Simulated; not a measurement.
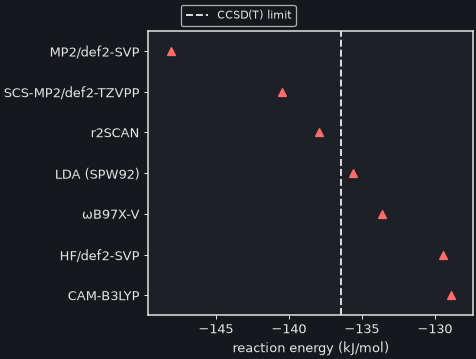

Electronic reaction energy of CH₃FSi (C[Si]F) [singlet] + Si₂NH₇ ([SiH3]N[SiH3]) → Si₃NH₆F (F[Si]N([SiH3])[SiH3]) [singlet] + CH₄ (C) (SMILES in brackets) at several levels (functionals in def2-TZVPP unless a basis is named), isolated molecules at PBE0-D4 triple-zeta geometries, minima by their frequencies, no zero-point or thermal terms. The line is frozen-core CCSD(T) at the basis limit (MP2 extrapolated from triple and quadruple zeta, plus CCSD(T) less MP2 in a smaller set). No dispersion term is added to r2SCAN and CAM-B3LYP. The distance of MP2/def2-SVP, SCS-MP2/def2-TZVPP and HF/def2-SVP to the limit includes basis error.

> What range do the values span, the line included?

From −148.1 kJ/mol (MP2/def2-SVP) to −128.9 kJ/mol (CAM-B3LYP).

> What do zero-point energy and temperature add?

Zero-point change 3.1 kJ/mol; at 298.15 K and 1 bar the CCSD(T) limit plus thermal terms gives an enthalpy of reaction of −132.8 and a free energy of −114.4 kJ/mol (harmonic PBE0-D4 modes, ideal gas).

Note: one conformer of each flexible molecule.
